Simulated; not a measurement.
## Pd/LiH/Pd: point defects in the barrier

Aim: how do point defects in the barrier change the conductance of Pd/LiH/Pd? Both electrodes are Pd fcc(001) sqrt2 x sqrt2; the barrier is LiH rock salt(001) sqrt2 x sqrt2 (non-polar). In the first transport cell, after relaxation, the nearest pair of electrode and barrier is Pd–Li at 2.82 Å, along the normal, at the lower face and Pd–Li at 2.82 Å, along the normal, at the upper one. The defect repeats every 4.0 Å in its plane, so the defects form a dense ordered sheet. All share a net of side 4.01 Å, which strains the lower electrode by +1.8 % and the barrier by +0.0 %, against typed lattice constants near PBE's. The first steps treat the bulk electrodes alone.

Program: an electronic-structure code. Level of theory: PBE DFT, plane waves, PAW files, in the first sound run; inputs show where later runs differ. Results are calculated unless marked as measured.

**1. Starting point**

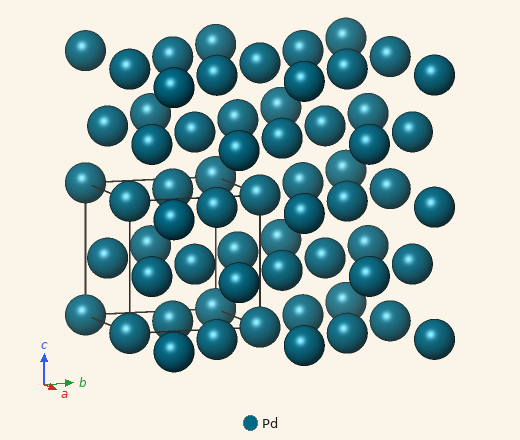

The cell as given, slightly off an axis (palladium blue). 2×2×2 cells are drawn. Some periodic images of atoms are drawn too.

**2. The strained electrode**

The electrode is held to the junction's net and relaxed along the normal; its spacing is used for the ideal lead layers.

File input.yaml:

```yaml
crystal:
  lattice:
    - [4.01, 0.0, 0.0]
    - [0.0, 4.01, 0.0]
    - [0.0, 0.0, 3.891]
  atoms:
    - { symbol: Pd, position: [0.0, 0.0, 0.0] }
    - { symbol: Pd, position: [0.5, 0.5, 0.0] }
    - { symbol: Pd, position: [0.5, 0.0, 0.5] }
    - { symbol: Pd, position: [0.0, 0.5, 0.5] }
kpoints:
  mp_grid: { grid: [8, 8, 8] }
scf:
  occupations: { method: fermi_dirac, width: 0.1 }
  max_iter: 150
hamiltonian:
  xc: pbe
relax:
  f_tol: 0.01
  max_steps: 40
  cell: { fix: [a, b, angles] }
```

Run with:

```
> dft run input.yaml --threads 8 --pin off --max-ram 40960MiB --backend cuda --events-out ev --progress --plain --runs-dir out --max-vram 78GiB
```

Numbers of over 12 decimals in the logs are rounded to 6 here.

What it wrote:

```text
Engine: dft, aarch64-unknown-linux-gnu
Pseudopotentials: kind: paw
Pseudopotential: Pd, paw, valence charge 18, recommended cutoff 420 eV (normal), Pd.paw
Functional definition: PBE
  parameter kappa = 0.804
  parameter beta = 0.066725
  exchange = pbe_x(kappa = kappa, mu = beta*pi^2/3)
  correlation = pbe_c(beta = beta)
[...]
Crystal: 4 atoms, lattice volume = 62.568 Å³
Basis set: ecut = 420 eV, 1229 PW (Γ), exchange–correlation on 54×54×54 points (8 copies of the dense FFT grid, shifted against one another)
Bands: 44, of which v1, the nominal top of the filled ones, is band 36 counted from 1 (35 counted from 0)
Symmetry: 64 space group operations
Space group: I4/mmm (ITA 139), of the structure as read, at distance tolerance 4.0e-5 Å
k-points: 75 of 512
Non-local potential: Pd, projectors of the file, l = 0: 2, l = 1: 2, l = 2: 2, l = 3: 1
PAW form: soft (Blöchl's): semilocal exchange-correlation on the pseudo side does not see the compensation charge
PAW one-centre angular grid: Pd, 590 points (default); XC on 64 Gauss nodes
Initial density: superposition of atomic densities (neutral atoms: chi_scale 0, normalization atom), corrected by the library's trained network
Initial wavefunctions: pseudopotential atomic-orbital guess
[...]
Functional: x = pbe(κ = 0.804, μ = 0.219515), c = pbe(β = 0.066725)
SCF iter   1: F=—  HF=-27891.526701 eV  |F-HF|=—  |Δ(HF+E_count)|=         —  Δρ=3.37e-3  dr2=4.68e-3  ethr=1.77e-3  ⟨swp⟩=5.5  Hψ=12244  notcnv=0
preconditioner: auto → Kerker (q_TF=auto, 2.793 Å⁻¹)  [metal: Δε(μ)=0.003 eV  Ē_g=8.845 eV  σ=0.100 eV  W_gap=0.01  n_scr=26 (ndim 8)  ℏωp=29.7 eV  f_vac=0.000  D(μ)=8.17/eV (n_scr^D=122)]
SCF iter   2: F=—  HF=-27891.526930 eV  |F-HF|=—  |Δ(HF+E_count)|=   2.29e-4  Δρ=1.62e-3  dr2=9.01e-4  ethr=6.51e-6  ⟨swp⟩=1.0  Hψ=3918  notcnv=0
[...]
SCF iter   6: F=-27891.527661 eV  HF=-27891.527661 eV  |F-HF|=8.73e-10  |Δ(HF+E_count)|=   3.88e-8  Δρ=3.10e-6  dr2=4.22e-9  ethr=1.39e-10  ⟨swp⟩=3.5  Hψ=9119  notcnv=0
SCF 1 converged in 6 iterations: F = -27891.527661 eV  dr2 = 4.22e-9
  greatest PAW one-centre occupation: 0.999 electrons in one spin orbital (limit 2), on the Pd atom at site 3 (counted from 0), in its partial waves of l = 0
relax step   1: F+E_penalty+E_count = -27891.52766051 eV  Δ(F+E_penalty+E_count) = +0.000e0 eV  max|allowed force component| = 8.401e-26 eV/Å  Δτ_max = 0.0000 Å  P = -2.855 GPa  Ω = 62.568 Å³  fix = [a, b, alpha, beta, gamma]  reactions: a -3.291, b -3.291 GPa  (6 SCF iters, dr2 threshold 1.00e-7 eV, accepted)
[...]
Crystal: 4 atoms, lattice volume = 61.738 Å³
Basis set: ecut = 420 eV, 1221 PW (Γ), exchange–correlation on 54×54×54 points (8 copies of the dense FFT grid, shifted against one another)
[...]
iter 1 solved again at ethr=3.85e-6 eV; its pass at ethr=3.10e-3 eV (dr2=2.77e-3 eV) is discarded
SCF iter   1: F=—  HF=-27891.532053 eV  |F-HF|=—  |Δ(HF+E_count)|=         —  Δρ=2.85e-3  dr2=2.16e-3  ethr=3.85e-6  ⟨swp⟩=2.0  Hψ=13643  notcnv=0
preconditioner: auto → Kerker (q_TF=auto, 2.799 Å⁻¹)  [metal: Δε(μ)=0.013 eV  Ē_g=8.896 eV  σ=0.100 eV  W_gap=0.03  n_scr=26 (ndim 8)  ℏωp=29.9 eV  f_vac=0.000  D(μ)=7.99/eV (n_scr^D=120)]
SCF iter   2: F=—  HF=-27891.532033 eV  |F-HF|=—  |Δ(HF+E_count)|=   2.04e-5  Δρ=1.40e-3  dr2=5.96e-4  ethr=3.01e-6  ⟨swp⟩=1.0  Hψ=3300  notcnv=0
[...]
SCF iter   6: F=-27891.531888 eV  HF=-27891.531888 eV  |F-HF|=9.50e-10  |Δ(HF+E_count)|=   5.48e-8  Δρ=3.07e-6  dr2=4.43e-9  ethr=1.42e-10  ⟨swp⟩=1.7  Hψ=8660  notcnv=0
SCF 2 converged in 6 iterations: F = -27891.531888 eV  dr2 = 4.43e-9
relax step   2: F+E_penalty+E_count = -27891.53188818 eV  Δ(F+E_penalty+E_count) = -4.228e-3 eV  max|allowed force component| = 3.102e-25 eV/Å  Δτ_max = 0.0000 Å  P = -0.742 GPa  Ω = 61.738 Å³  energy of the carried Pulay correction = +3.244e-4 eV  fix = [a, b, alpha, beta, gamma]  reactions: a -1.367, b -1.367 GPa  (6 SCF iters, dr2 threshold 4.00e-7 eV, accepted)
[...]
Crystal: 4 atoms, lattice volume = 61.907 Å³
[...]
iter 1 solved again at ethr=2.28e-7 eV; its pass at ethr=3.10e-3 eV (dr2=1.64e-4 eV) is discarded
[...]
SCF iter   6: F=-27891.532082 eV  HF=-27891.532082 eV  |F-HF|=5.46e-11  |Δ(HF+E_count)|=   2.86e-9  Δρ=7.05e-7  dr2=2.39e-10  ethr=6.71e-12  ⟨swp⟩=1.0  Hψ=7762  notcnv=0
SCF 3 converged in 6 iterations: F = -27891.532082 eV  dr2 = 2.39e-10
relax step   3: F+E_penalty+E_count = -27891.53208155 eV  Δ(F+E_penalty+E_count) = -1.934e-4 eV  max|allowed force component| = 5.806e-27 eV/Å  Δτ_max = 0.0000 Å  P = -1.190 GPa  Ω = 61.907 Å³  energy of the carried Pulay correction = +2.577e-4 eV  fix = [a, b, alpha, beta, gamma]  reactions: a -1.776, b -1.776 GPa  (6 SCF iters, dr2 threshold 4.00e-7 eV, accepted)
[...]
iter 1 solved again at ethr=3.56e-9 eV; its pass at ethr=3.10e-3 eV (dr2=2.56e-6 eV) is discarded
SCF iter   1: F=—  HF=-27891.531651 eV  |F-HF|=—  |Δ(HF+E_count)|=         —  Δρ=3.43e-5  dr2=1.32e-7  ethr=3.56e-9  ⟨swp⟩=3.7  Hψ=20845  notcnv=0
[...]
SCF iter   2: F=—  HF=-27891.531801 eV  |F-HF|=—  |Δ(HF+E_count)|=   1.50e-4  Δρ=1.65e-5  dr2=2.75e-8  ethr=1.83e-10  ⟨swp⟩=2.8  Hψ=6189  notcnv=0
SCF iter   3: F=—  HF=-27891.531801 eV  |F-HF|=—  |Δ(HF+E_count)|=   2.20e-8  Δρ=2.87e-6  dr2=1.20e-9  ethr=3.81e-11  ⟨swp⟩=3.0  Hψ=6981  notcnv=0
iter 4 did not close the SCF: its close was put off for the readings that it lacked (scf_convergence_deferred on its scf_iter line)
[...]
iter 7 did not close the SCF: its close was put off for the readings that it lacked (scf_convergence_deferred on its scf_iter line)
SCF iter   7: F=-27891.531801 eV  HF=-27891.531801 eV  |F-HF|=1.09e-11  |Δ(HF+E_count)|=  3.64e-12  Δρ=2.68e-9  dr2=2.83e-15  ethr=1.00e-12  ⟨swp⟩=1.0  Hψ=3300  notcnv=0
SCF iter   8: F=-27891.531801 eV  HF=-27891.531801 eV  |F-HF|=0.00e0  |Δ(HF+E_count)|=  3.64e-12  Δρ=6.57e-10  dr2=1.20e-16  ethr=1.00e-12  ⟨swp⟩=1.0  Hψ=6900  notcnv=0
SCF 4 converged in 8 iterations: F = -27891.531801 eV  dr2 = 1.20e-16
relax step   4: F+E_penalty+E_count = -27891.53180053 eV  Δ(F+E_penalty+E_count) = +2.810e-4 eV  max|allowed force component| = 1.321e-29 eV/Å  Δτ_max = 0.0000 Å  P = -1.183 GPa  Ω = 61.907 Å³  fix = [a, b, alpha, beta, gamma]  reactions: a -1.771, b -1.771 GPa  stress off target by 5.58e-3 GPa on what of the cell is left free  SCF on the basis re-selected at this cell (its energy is not comparable with the rows above)  (8 SCF iters)
basis re-selected at this cell: Δ(F+E_penalty+E_count) = +2.810e-4 eV, ΔP = +0.007 GPa vs the last step (what re-selecting the basis moved, of the pressure what is left beyond the Pulay correction that the steps carried, after the strain that the cell walked since its last selection, with what the two solves' SCF thresholds leave and, on support functions, any second-order correction that the steps lacked; it is no m [...]
SCF converged after 8 iterations
Free energy (F): -27891.531801 eV
Harris-Foulkes:  -27891.531801 eV  (|F-HF|=0.00e0)
Internal energy: -27891.276177 eV  (E = F + TS)
E sigma→0 (E₀):  -27891.403989 eV
Entropy (-TS):   -0.255624 eV (-63.906 meV/atom)
Fermi energy:    18.607657 eV
--- Per-component energies (eV) ---
  E_band       = -623.034363
  E_kinetic    = 2051.856814
  E_local      = -7265.572965  (includes V_loc(G=0)·N_el)
  E_nonlocal   = 869.092556
  E_hartree    = 2941.967820
  E_xc         = -673.471760
  E_vxc        = -844.816490  (∫ρ·V_xc dr)
  E_paw        = -15000.880942  (= ΣΔE_a)
  E_vpaw       = -1317.530802  (= ΣTr[D̂ρ^β])
  E_aug_tail   = 0.000882  (compensation charges beyond the density's cutoff)
  E_ewald      = -10814.268582
  E_smearing   = -0.255624  (= −TS)
  E_closure    = -0.000000  (closes the sum)
  Σ components = -27891.531801   (vs F -27891.531801, Δ=0.00e0)
--- Forces (eV/Å), atoms counted from 1 ---
  atom   1  Pd     0.00000000    -0.00000000     0.00000000
  atom   2  Pd    -0.00000000    -0.00000000    -0.00000000
  atom   3  Pd    -0.00000000     0.00000000    -0.00000000
  atom   4  Pd     0.00000000    -0.00000000    -0.00000000
  max |Σ_I F_I| component: 1.74e-29 eV/Å
--- Stress (GPa, compression-positive) ---
       -1.771166       0.000000       0.000000
        0.000000      -1.771166      -0.000000
        0.000000      -0.000000      -0.005580
  P = ⅓ Tr σ = -1.1826 GPa (-11.826 kbar)
--- Band table (eV; the first three rows and the last of 75) ---
  k-point 0: bands = [... 32 lower, 18.7089, 18.8479, 18.8479, 18.9456, 18.9456, 21.6607, 21.6607, 22.4450, ... 4 higher]
  k-point 1: bands = [... 32 lower, 18.4602, 18.6725, 18.6725, 18.7093, 18.7093, 21.5404, 22.4058, 22.4058, ... 4 higher]
  k-point 2: bands = [... 32 lower, 18.2179, 18.2179, 18.3117, 18.7104, 18.7104, 19.7770, 23.8696, 23.8696, ... 4 higher]
  k-point 74: bands = [... 32 lower, 18.6266, 18.6266, 18.6266, 18.6266, 19.6797, 19.6797, 19.6797, 19.6797, ... 4 higher]
--- Relaxed structure (3 steps of the walk, 3 accepted, 1 SCFs on fresh bases) ---
  F+E_penalty+E_count = -27891.53180053 eV   max|allowed force component| = 1.321e-29 eV/Å   (the final SCF, on the basis selected at the relaxed cell)
  cell:  # Å, volume = 61.9074 Å³
    - [4.01, 0, 0]
    - [0, 4.01, 0]
    - [0, 0, 3.849936]
  atoms:
    - { symbol: Pd, position: [0, 0, 0] }
    - { symbol: Pd, position: [0.5, 0.5, 0] }
    - { symbol: Pd, position: [0.5, 0, 0.5] }
    - { symbol: Pd, position: [0, 0.5, 0.5] }
```

The job ended after 2.5 s (1 × NVIDIA GB200 with 8 threads of Arm Neoverse V2, shared host; peak memory 1.1 GiB).

Step by step:

| step | energy less that of the first step (eV) | largest force component (eV/Å) | pressure (GPa) | volume (Å³) |
| --- | --- | --- | --- | --- |
| 1 | 0.0000 | 0.0000 | -2.85 | 62.57 |
| 2 | -0.0042 | 0.0000 | -0.74 | 61.74 |
| 3 | -0.0044 | 0.0000 | -1.19 | 61.91 |
| 4* | -0.0041 | 0.0000 | -1.18 | 61.91 |

Relaxation steps marked * repeat the geometry before them on a plane-wave basis chosen anew for their cell, so energy and pressure can jump there.

The run keeps the 64 symmetry operations that it works with, so distortions that break them were not tested.

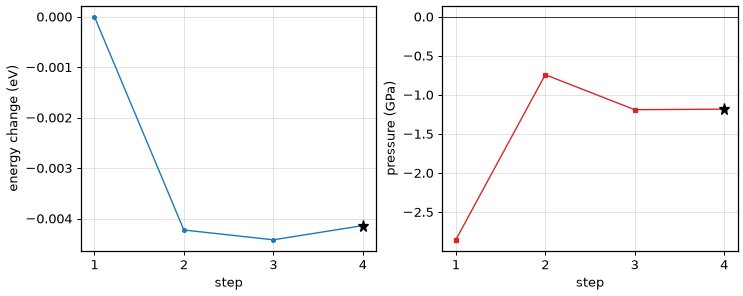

Energy and pressure along the relaxation. Stars mark steps on a basis chosen anew.

| cell as run | before | after | change |
| --- | --- | --- | --- |
| a (Å) | 4.010 | 4.010 | +0.0 % |
| b (Å) | 4.010 | 4.010 | +0.0 % |
| c (Å) | 3.891 | 3.850 | -1.1 % |
| volume (Å³/atom) | 15.64 | 15.48 | -1.1 % |

The relaxed structure:

```xyz
4
Lattice="4.0100 0.0000 0.0000 0.0000 4.0100 0.0000 0.0000 0.0000 3.8499" Properties=species:S:1:pos:R:3 pbc="T T T"
Pd    0.0000    0.0000    0.0000
Pd    2.0050    2.0050    0.0000
Pd    2.0050    0.0000    1.9250
Pd    0.0000    2.0050    1.9250
```

Numbers from this step:

```yaml
free_energy: -27891.5318 eV
fermi_energy: 18.61 eV
pressure: -1.183 GPa
```

The cell shrank by 1.1 % in volume.

(Part 1 of 6 ends here.)

[Logs are printed without paths, hosts, clocks, repeated set-up lines and the standing remarks that a program may print on its own settings, such as how far it seeks lower states.]

[Hosts, paths, dates, database ids (printed as entryN), source tags and the programs' standing remarks are cut or masked in the printed files.]
